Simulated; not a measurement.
## Molecular dynamics of SiH₃BrO₂ (part 1 of 4)

SiH₃BrO₂, computed with RKS PBE0/def2-SVP.

It belongs to a series of runs on one base structure; here: dynamics from the highest image of the converged band. Figures and captions count atoms from 1; the log counts them from 0 in places.

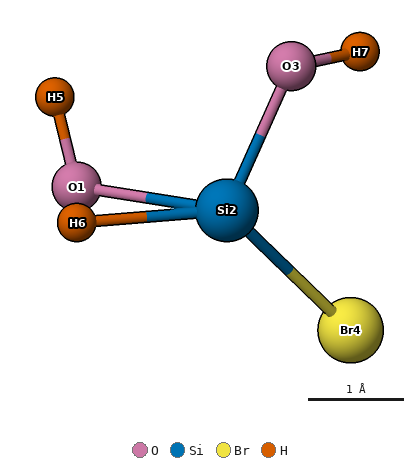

*The starting structure (ball-and-stick view, seen at a tilt; atoms are numbered from 1 in the order of the input).*

Bond lengths as drawn: Br–Si 2.26 Å, H–O 0.96 to 0.97 Å, H–Si 1.61 Å and O–Si 1.66 to 1.87 Å.

**Input**
```yaml
crystal:
  periodic: [false, false, false]
  atoms:
    - { symbol: O, position_ang: [-0.081195, 1.42757, -0.011187] }
    - { symbol: Si, position_ang: [0.118416, -0.308509, 0.659778] }
    - { symbol: O, position_ang: [0.73898, -1.135403, -0.64174] }
    - { symbol: Br, position_ang: [-1.988095, -1.068545, 0.92475] }
    - { symbol: H, position_ang: [0.427181, 1.556595, -0.831228] }
    - { symbol: H, position_ang: [0.719256, 1.149866, 0.994072] }
    - { symbol: H, position_ang: [0.126656, -1.689573, -1.140246] }
basis:
  gaussian: { orbitals: def2-SVP }
hamiltonian:
  xc: pbe0
md:
  timestep: 0.5
  n_steps: 200
  ensemble: nve
  temperature: 300.0
  initial_velocities: maxwell_boltzmann
  seed: 9896
```

Run as:
```bash
dft run input.yaml --threads 2 --pin off --max-ram 3072MiB --backend cpu --events-out ev --progress --plain --runs-dir out
```

**Output**
```
Engine: dft, x86_64-unknown-linux-gnu
Functional definition: PBE0
  parameter a = 0.25
  parameter kappa = 0.804
  parameter beta = 0.06672455060314922
  exchange = (1 - a)*pbe_x(kappa = kappa, mu = beta*pi^2/3) + a*exact_x
  correlation = pbe_c(beta = beta)
947 factors; integrals over basis functions are off by at most 3.2e-4 eV
mean field evaluation 1: about -82030.7307 eV, gradient 6.2e1 eV
mean field evaluation 2: about -82013.3108 eV, gradient 1.1e2 eV
mean field evaluation 4: about -82037.2983 eV, gradient 8.1e0 eV
mean field evaluation 8: about -82037.4268 eV, gradient 3.4e-1 eV
mean field evaluation 16: about -82037.4270 eV, gradient 3.9e-5 eV
mean field -82037.42697217 eV, -3014.8198342622 hartree, gradient 3.9e-5 eV, S^2 0.000000; 0 other end points of the search recorded, 0 dependent functions left out
the calculation of the forces begins
reference -82037.42699522 eV, -3014.8198351093 hartree; 34, 34 occupied and 59, 59 virtual orbitals, 947 factors
md step     0: t =     0.00 fs  T =   300.0 K  F+E_penalty+E_count = -82037.42697217 eV  E_kin = 0.193890 eV  conserved = -82037.23308218 eV  (26 SCF iters)
these checks for a lower state are left out or cut short: starts, cluster_reference, orbital_swaps, neighbouring_geometries, increment
947 factors; integrals over basis functions are off by at most 3.2e-4 eV
mean field -82037.42545849 eV, -3014.8197786353 hartree, gradient 3.6e-5 eV, S^2 0.000000; 0 other end points of the search recorded, 0 dependent functions left out
the calculation of the forces begins
reference -82037.42548149 eV, -3014.8197794807 hartree; 34, 34 occupied and 59, 59 virtual orbitals, 947 factors
md step     1: t =     0.50 fs  T =   297.8 K  F+E_penalty+E_count = -82037.42545849 eV  E_kin = 0.192444 eV  conserved = -82037.23301477 eV  (27 SCF iters)
[... from here on the SCF iterations and repeated set-up lines of each step are left out, up to the last step ...]
md step     2: t =     1.00 fs  T =   292.6 K  F+E_penalty+E_count = -82037.42195748 eV  E_kin = 0.189120 eV  conserved = -82037.23283780 eV  (27 SCF iters)
md step     3: t =     1.50 fs  T =   288.7 K  F+E_penalty+E_count = -82037.41922676 eV  E_kin = 0.186595 eV  conserved = -82037.23263153 eV  (27 SCF iters)
md step     4: t =     2.00 fs  T =   290.9 K  F+E_penalty+E_count = -82037.42048616 eV  E_kin = 0.187993 eV  conserved = -82037.23249276 eV  (27 SCF iters)
md step     5: t =     2.50 fs  T =   302.5 K  F+E_penalty+E_count = -82037.42796229 eV  E_kin = 0.195495 eV  conserved = -82037.23246765 eV  (27 SCF iters)
md step     6: t =     3.00 fs  T =   324.4 K  F+E_penalty+E_count = -82037.44219657 eV  E_kin = 0.209678 eV  conserved = -82037.23251872 eV  (27 SCF iters)
md step     7: t =     3.50 fs  T =   355.9 K  F+E_penalty+E_count = -82037.46259656 eV  E_kin = 0.230039 eV  conserved = -82037.23255789 eV  (27 SCF iters)
md step     8: t =     4.00 fs  T =   396.5 K  F+E_penalty+E_count = -82037.48875151 eV  E_kin = 0.256238 eV  conserved = -82037.23251307 eV  (27 SCF iters)
md step     9: t =     4.50 fs  T =   447.4 K  F+E_penalty+E_count = -82037.52153915 eV  E_kin = 0.289169 eV  conserved = -82037.23236971 eV  (27 SCF iters)
md step    10: t =     5.00 fs  T =   512.5 K  F+E_penalty+E_count = -82037.56338463 eV  E_kin = 0.331218 eV  conserved = -82037.23216627 eV  (27 SCF iters)
md step    11: t =     5.50 fs  T =   596.8 K  F+E_penalty+E_count = -82037.61769949 eV  E_kin = 0.385734 eV  conserved = -82037.23196529 eV  (27 SCF iters)
md step    12: t =     6.00 fs  T =   705.7 K  F+E_penalty+E_count = -82037.68792621 eV  E_kin = 0.456103 eV  conserved = -82037.23182354 eV  (28 SCF iters)
md step    13: t =     6.50 fs  T =   843.0 K  F+E_penalty+E_count = -82037.77663695 eV  E_kin = 0.544859 eV  conserved = -82037.23177818 eV  (27 SCF iters)
md step    14: t =     7.00 fs  T =  1010.5 K  F+E_penalty+E_count = -82037.88495456 eV  E_kin = 0.653117 eV  conserved = -82037.23183739 eV  (27 SCF iters)
md step    15: t =     7.50 fs  T =  1207.6 K  F+E_penalty+E_count = -82038.01242754 eV  E_kin = 0.780447 eV  conserved = -82037.23198027 eV  (26 SCF iters)
md step    16: t =     8.00 fs  T =  1431.5 K  F+E_penalty+E_count = -82038.15737131 eV  E_kin = 0.925209 eV  conserved = -82037.23216225 eV  (26 SCF iters)
md step    17: t =     8.50 fs  T =  1679.2 K  F+E_penalty+E_count = -82038.31757947 eV  E_kin = 1.085248 eV  conserved = -82037.23233110 eV  (26 SCF iters)
md step    18: t =     9.00 fs  T =  1947.5 K  F+E_penalty+E_count = -82038.49112786 eV  E_kin = 1.258667 eV  conserved = -82037.23246070 eV  (26 SCF iters)
md step    19: t =     9.50 fs  T =  2234.5 K  F+E_penalty+E_count = -82038.67676691 eV  E_kin = 1.444180 eV  conserved = -82037.23258641 eV  (27 SCF iters)
md step    20: t =    10.00 fs  T =  2538.4 K  F+E_penalty+E_count = -82038.87338767 eV  E_kin = 1.640572 eV  conserved = -82037.23281560 eV  (26 SCF iters)
md step    21: t =    10.50 fs  T =  2855.0 K  F+E_penalty+E_count = -82039.07847397 eV  E_kin = 1.845200 eV  conserved = -82037.23327413 eV  (26 SCF iters)
md step    22: t =    11.00 fs  T =  3175.5 K  F+E_penalty+E_count = -82039.28630934 eV  E_kin = 2.052299 eV  conserved = -82037.23401054 eV  (26 SCF iters)
md step    23: t =    11.50 fs  T =  3485.0 K  F+E_penalty+E_count = -82039.48730258 eV  E_kin = 2.252370 eV  conserved = -82037.23493293 eV  (26 SCF iters)
md step    24: t =    12.00 fs  T =  3765.2 K  F+E_penalty+E_count = -82039.66930257 eV  E_kin = 2.433461 eV  conserved = -82037.23584161 eV  (25 SCF iters)
md step    25: t =    12.50 fs  T =  3998.0 K  F+E_penalty+E_count = -82039.82044080 eV  E_kin = 2.583912 eV  conserved = -82037.23652923 eV  (24 SCF iters)
md step    26: t =    13.00 fs  T =  4170.2 K  F+E_penalty+E_count = -82039.93205128 eV  E_kin = 2.695171 eV  conserved = -82037.23687987 eV  (25 SCF iters)
md step    27: t =    13.50 fs  T =  4275.7 K  F+E_penalty+E_count = -82040.00030056 eV  E_kin = 2.763408 eV  conserved = -82037.23689219 eV  (26 SCF iters)
md step    28: t =    14.00 fs  T =  4316.1 K  F+E_penalty+E_count = -82040.02613533 eV  E_kin = 2.789484 eV  conserved = -82037.23665171 eV  (26 SCF iters)
md step    29: t =    14.50 fs  T =  4297.8 K  F+E_penalty+E_count = -82040.01396917 eV  E_kin = 2.777690 eV  conserved = -82037.23627890 eV  (26 SCF iters)
md step    30: t =    15.00 fs  T =  4230.2 K  F+E_penalty+E_count = -82039.96988286 eV  E_kin = 2.734000 eV  conserved = -82037.23588256 eV  (25 SCF iters)
md step    31: t =    15.50 fs  T =  4122.7 K  F+E_penalty+E_count = -82039.90001677 eV  E_kin = 2.664481 eV  conserved = -82037.23553606 eV  (32 SCF iters)
md step    32: t =    16.00 fs  T =  3983.1 K  F+E_penalty+E_count = -82039.80955024 eV  E_kin = 2.574288 eV  conserved = -82037.23526226 eV  (31 SCF iters)
md step    33: t =    16.50 fs  T =  3817.7 K  F+E_penalty+E_count = -82039.70243497 eV  E_kin = 2.467394 eV  conserved = -82037.23504071 eV  (32 SCF iters)
md step    34: t =    17.00 fs  T =  3631.4 K  F+E_penalty+E_count = -82039.58180487 eV  E_kin = 2.346983 eV  conserved = -82037.23482206 eV  (31 SCF iters)
md step    35: t =    17.50 fs  T =  3429.1 K  F+E_penalty+E_count = -82039.45079457 eV  E_kin = 2.216237 eV  conserved = -82037.23455782 eV  (32 SCF iters)
md step    36: t =    18.00 fs  T =  3216.8 K  F+E_penalty+E_count = -82039.31328769 eV  E_kin = 2.079049 eV  conserved = -82037.23423882 eV  (32 SCF iters)
md step    37: t =    18.50 fs  T =  3001.9 K  F+E_penalty+E_count = -82039.17403430 eV  E_kin = 1.940119 eV  conserved = -82037.23391571 eV  (31 SCF iters)
md step    38: t =    19.00 fs  T =  2791.6 K  F+E_penalty+E_count = -82039.03786451 eV  E_kin = 1.804191 eV  conserved = -82037.23367395 eV  (33 SCF iters)
md step    39: t =    19.50 fs  T =  2591.4 K  F+E_penalty+E_count = -82038.90840245 eV  E_kin = 1.674833 eV  conserved = -82037.23356942 eV  (29 SCF iters)
md step    40: t =    20.00 fs  T =  2403.9 K  F+E_penalty+E_count = -82038.78724180 eV  E_kin = 1.553665 eV  conserved = -82037.23357640 eV  (31 SCF iters)
md step    41: t =    20.50 fs  T =  2229.2 K  F+E_penalty+E_count = -82038.67432642 eV  E_kin = 1.440724 eV  conserved = -82037.23360225 eV  (31 SCF iters)
md step    42: t =    21.00 fs  T =  2066.8 K  F+E_penalty+E_count = -82038.56932607 eV  E_kin = 1.335770 eV  conserved = -82037.23355580 eV  (32 SCF iters)
md step    43: t =    21.50 fs  T =  1918.0 K  F+E_penalty+E_count = -82038.47302379 eV  E_kin = 1.239620 eV  conserved = -82037.23340395 eV  (31 SCF iters)
md step    44: t =    22.00 fs  T =  1786.6 K  F+E_penalty+E_count = -82038.38784466 eV  E_kin = 1.154662 eV  conserved = -82037.23318284 eV  (32 SCF iters)
md step    45: t =    22.50 fs  T =  1677.8 K  F+E_penalty+E_count = -82038.31733163 eV  E_kin = 1.084360 eV  conserved = -82037.23297201 eV  (31 SCF iters)
md step    46: t =    23.00 fs  T =  1596.9 K  F+E_penalty+E_count = -82038.26493799 eV  E_kin = 1.032076 eV  conserved = -82037.23286155 eV  (31 SCF iters)
md step    47: t =    23.50 fs  T =  1546.8 K  F+E_penalty+E_count = -82038.23263447 eV  E_kin = 0.999702 eV  conserved = -82037.23293230 eV  (32 SCF iters)
md step    48: t =    24.00 fs  T =  1526.3 K  F+E_penalty+E_count = -82038.21967613 eV  E_kin = 0.986428 eV  conserved = -82037.23324783 eV  (31 SCF iters)
md step    49: t =    24.50 fs  T =  1528.5 K  F+E_penalty+E_count = -82038.22169917 eV  E_kin = 0.987849 eV  conserved = -82037.23384980 eV  (31 SCF iters)
md step    50: t =    25.00 fs  T =  1540.3 K  F+E_penalty+E_count = -82038.23024921 eV  E_kin = 0.995502 eV  conserved = -82037.23474719 eV  (31 SCF iters)
md step    51: t =    25.50 fs  T =  1542.6 K  F+E_penalty+E_count = -82038.23291054 eV  E_kin = 0.997013 eV  conserved = -82037.23589735 eV  (31 SCF iters)
md step    52: t =    26.00 fs  T =  1512.0 K  F+E_penalty+E_count = -82038.21433961 eV  E_kin = 0.977176 eV  conserved = -82037.23716372 eV  (31 SCF iters)
md step    53: t =    26.50 fs  T =  1424.4 K  F+E_penalty+E_count = -82038.15881251 eV  E_kin = 0.920577 eV  conserved = -82037.23823526 eV  (31 SCF iters)
md step    54: t =    27.00 fs  T =  1263.8 K  F+E_penalty+E_count = -82038.05534448 eV  E_kin = 0.816794 eV  conserved = -82037.23855057 eV  (31 SCF iters)
md step    55: t =    27.50 fs  T =  1035.0 K  F+E_penalty+E_count = -82037.90624910 eV  E_kin = 0.668896 eV  conserved = -82037.23735343 eV  (31 SCF iters)
md step    56: t =    28.00 fs  T =   778.9 K  F+E_penalty+E_count = -82037.73760771 eV  E_kin = 0.503423 eV  conserved = -82037.23418467 eV  (31 SCF iters)
md step    57: t =    28.50 fs  T =   579.1 K  F+E_penalty+E_count = -82037.60403699 eV  E_kin = 0.374256 eV  conserved = -82037.22978067 eV  (26 SCF iters)
md step    58: t =    29.00 fs  T =   539.9 K  F+E_penalty+E_count = -82037.57538143 eV  E_kin = 0.348907 eV  conserved = -82037.22647483 eV  (25 SCF iters)
md step    59: t =    29.50 fs  T =   734.8 K  F+E_penalty+E_count = -82037.70167832 eV  E_kin = 0.474917 eV  conserved = -82037.22676168 eV  (25 SCF iters)
md step    60: t =    30.00 fs  T =  1156.1 K  F+E_penalty+E_count = -82037.97801428 eV  E_kin = 0.747190 eV  conserved = -82037.23082471 eV  (25 SCF iters)
md step    61: t =    30.50 fs  T =  1711.9 K  F+E_penalty+E_count = -82038.34260864 eV  E_kin = 1.106392 eV  conserved = -82037.23621639 eV  (25 SCF iters)
md step    62: t =    31.00 fs  T =  2276.9 K  F+E_penalty+E_count = -82038.71179817 eV  E_kin = 1.471585 eV  conserved = -82037.24021358 eV  (31 SCF iters)
md step    63: t =    31.50 fs  T =  2751.3 K  F+E_penalty+E_count = -82039.01992668 eV  E_kin = 1.778169 eV  conserved = -82037.24175816 eV  (32 SCF iters)
md step    64: t =    32.00 fs  T =  3087.1 K  F+E_penalty+E_count = -82039.23654511 eV  E_kin = 1.995197 eV  conserved = -82037.24134840 eV  (32 SCF iters)
md step    65: t =    32.50 fs  T =  3281.5 K  F+E_penalty+E_count = -82039.36084723 eV  E_kin = 2.120853 eV  conserved = -82037.23999389 eV  (32 SCF iters)
md step    66: t =    33.00 fs  T =  3356.3 K  F+E_penalty+E_count = -82039.40763188 eV  E_kin = 2.169163 eV  conserved = -82037.23846861 eV  (32 SCF iters)
md step    67: t =    33.50 fs  T =  3340.2 K  F+E_penalty+E_count = -82039.39587295 eV  E_kin = 2.158742 eV  conserved = -82037.23713087 eV  (31 SCF iters)
md step    68: t =    34.00 fs  T =  3260.1 K  F+E_penalty+E_count = -82039.34305032 eV  E_kin = 2.107007 eV  conserved = -82037.23604303 eV  (32 SCF iters)
md step    69: t =    34.50 fs  T =  3138.9 K  F+E_penalty+E_count = -82039.26380413 eV  E_kin = 2.028651 eV  conserved = -82037.23515291 eV  (32 SCF iters)
md step    70: t =    35.00 fs  T =  2995.5 K  F+E_penalty+E_count = -82039.17039582 eV  E_kin = 1.935980 eV  conserved = -82037.23441569 eV  (32 SCF iters)
md step    71: t =    35.50 fs  T =  2845.8 K  F+E_penalty+E_count = -82039.07311540 eV  E_kin = 1.839267 eV  conserved = -82037.23384835 eV  (31 SCF iters)
md step    72: t =    36.00 fs  T =  2702.2 K  F+E_penalty+E_count = -82038.97989364 eV  E_kin = 1.746402 eV  conserved = -82037.23349180 eV  (32 SCF iters)
md step    73: t =    36.50 fs  T =  2572.0 K  F+E_penalty+E_count = -82038.89560386 eV  E_kin = 1.662256 eV  conserved = -82037.23334739 eV  (32 SCF iters)
md step    74: t =    37.00 fs  T =  2458.1 K  F+E_penalty+E_count = -82038.82200672 eV  E_kin = 1.588666 eV  conserved = -82037.23334112 eV  (32 SCF iters)
md step    75: t =    37.50 fs  T =  2360.3 K  F+E_penalty+E_count = -82038.75882709 eV  E_kin = 1.525465 eV  conserved = -82037.23336180 eV  (29 SCF iters)
md step    76: t =    38.00 fs  T =  2277.8 K  F+E_penalty+E_count = -82038.70544329 eV  E_kin = 1.472122 eV  conserved = -82037.23332153 eV  (32 SCF iters)
md step    77: t =    38.50 fs  T =  2211.1 K  F+E_penalty+E_count = -82038.66222495 eV  E_kin = 1.429027 eV  conserved = -82037.23319833 eV  (31 SCF iters)
md step    78: t =    39.00 fs  T =  2162.9 K  F+E_penalty+E_count = -82038.63090134 eV  E_kin = 1.397875 eV  conserved = -82037.23302615 eV  (32 SCF iters)
md step    79: t =    39.50 fs  T =  2137.1 K  F+E_penalty+E_count = -82038.61405916 eV  E_kin = 1.381196 eV  conserved = -82037.23286333 eV  (32 SCF iters)
md step    80: t =    40.00 fs  T =  2137.5 K  F+E_penalty+E_count = -82038.61424385 eV  E_kin = 1.381482 eV  conserved = -82037.23276155 eV  (31 SCF iters)
md step    81: t =    40.50 fs  T =  2166.8 K  F+E_penalty+E_count = -82038.63313304 eV  E_kin = 1.400382 eV  conserved = -82037.23275101 eV  (32 SCF iters)
md step    82: t =    41.00 fs  T =  2225.3 K  F+E_penalty+E_count = -82038.67104783 eV  E_kin = 1.438212 eV  conserved = -82037.23283573 eV  (32 SCF iters)
md step    83: t =    41.50 fs  T =  2311.5 K  F+E_penalty+E_count = -82038.72689574 eV  E_kin = 1.493902 eV  conserved = -82037.23299401 eV  (31 SCF iters)
md step    84: t =    42.00 fs  T =  2422.0 K  F+E_penalty+E_count = -82038.79852706 eV  E_kin = 1.565340 eV  conserved = -82037.23318734 eV  (31 SCF iters)
md step    85: t =    42.50 fs  T =  2553.0 K  F+E_penalty+E_count = -82038.88336454 eV  E_kin = 1.649986 eV  conserved = -82037.23337821 eV  (26 SCF iters)
md step    86: t =    43.00 fs  T =  2700.7 K  F+E_penalty+E_count = -82038.97900316 eV  E_kin = 1.745443 eV  conserved = -82037.23355966 eV  (26 SCF iters)
md step    87: t =    43.50 fs  T =  2861.7 K  F+E_penalty+E_count = -82039.08330919 eV  E_kin = 1.849523 eV  conserved = -82037.23378657 eV  (26 SCF iters)
md step    88: t =    44.00 fs  T =  3031.7 K  F+E_penalty+E_count = -82039.19357155 eV  E_kin = 1.959391 eV  conserved = -82037.23418063 eV  (26 SCF iters)
md step    89: t =    44.50 fs  T =  3202.5 K  F+E_penalty+E_count = -82039.30468267 eV  E_kin = 2.069797 eV  conserved = -82037.23488533 eV  (26 SCF iters)
md step    90: t =    45.00 fs  T =  3359.2 K  F+E_penalty+E_count = -82039.40705126 eV  E_kin = 2.171064 eV  conserved = -82037.23598678 eV  (25 SCF iters)
md step    91: t =    45.50 fs  T =  3478.2 K  F+E_penalty+E_count = -82039.48540591 eV  E_kin = 2.247950 eV  conserved = -82037.23745586 eV  (26 SCF iters)
md step    92: t =    46.00 fs  T =  3528.2 K  F+E_penalty+E_count = -82039.51939074 eV  E_kin = 2.280275 eV  conserved = -82037.23911557 eV  (26 SCF iters)
md step    93: t =    46.50 fs  T =  3474.8 K  F+E_penalty+E_count = -82039.48638521 eV  E_kin = 2.245762 eV  conserved = -82037.24062278 eV  (26 SCF iters)
md step    94: t =    47.00 fs  T =  3288.7 K  F+E_penalty+E_count = -82039.36686621 eV  E_kin = 2.125458 eV  conserved = -82037.24140859 eV  (26 SCF iters)
md step    95: t =    47.50 fs  T =  2958.5 K  F+E_penalty+E_count = -82039.15283787 eV  E_kin = 1.912092 eV  conserved = -82037.24074613 eV  (25 SCF iters)
md step    96: t =    48.00 fs  T =  2506.6 K  F+E_penalty+E_count = -82038.85813953 eV  E_kin = 1.620019 eV  conserved = -82037.23812026 eV  (27 SCF iters)
md step    97: t =    48.50 fs  T =  1997.7 K  F+E_penalty+E_count = -82038.52504084 eV  E_kin = 1.291125 eV  conserved = -82037.23391620 eV  (25 SCF iters)
md step    98: t =    49.00 fs  T =  1528.5 K  F+E_penalty+E_count = -82038.21764655 eV  E_kin = 0.987869 eV  conserved = -82037.22977745 eV  (25 SCF iters)
md step    99: t =    49.50 fs  T =  1191.5 K  F+E_penalty+E_count = -82037.99786118 eV  E_kin = 0.770091 eV  conserved = -82037.22776992 eV  (26 SCF iters)
md step   100: t =    50.00 fs  T =  1032.3 K  F+E_penalty+E_count = -82037.89591324 eV  E_kin = 0.667201 eV  conserved = -82037.22871204 eV  (26 SCF iters)
md step   101: t =    50.50 fs  T =  1031.6 K  F+E_penalty+E_count = -82037.89824161 eV  E_kin = 0.666732 eV  conserved = -82037.23150927 eV  (26 SCF iters)
md step   102: t =    51.00 fs  T =  1126.2 K  F+E_penalty+E_count = -82037.96216534 eV  E_kin = 0.727855 eV  conserved = -82037.23431037 eV  (26 SCF iters)
md step   103: t =    51.50 fs  T =  1247.8 K  F+E_penalty+E_count = -82038.04241871 eV  E_kin = 0.806473 eV  conserved = -82037.23594620 eV  (26 SCF iters)
md step   104: t =    52.00 fs  T =  1350.9 K  F+E_penalty+E_count = -82038.10937382 eV  E_kin = 0.873078 eV  conserved = -82037.23629565 eV  (26 SCF iters)
md step   105: t =    52.50 fs  T =  1418.2 K  F+E_penalty+E_count = -82038.15243475 eV  E_kin = 0.916605 eV  conserved = -82037.23583025 eV  (26 SCF iters)
md step   106: t =    53.00 fs  T =  1452.9 K  F+E_penalty+E_count = -82038.17410459 eV  E_kin = 0.939016 eV  conserved = -82037.23508867 eV  (26 SCF iters)
md step   107: t =    53.50 fs  T =  1466.5 K  F+E_penalty+E_count = -82038.18224437 eV  E_kin = 0.947826 eV  conserved = -82037.23441811 eV  (26 SCF iters)
```

Run time: the PBE0/def2-SVP dynamics run behind this (7 atoms in its input) needed 3.8 min of wall time on 2 threads of Intel Xeon 6975P-C (Granite Rapids), with a peak memory of 0.23 GiB. The host was shared, so the time is rough. The program was a development build.
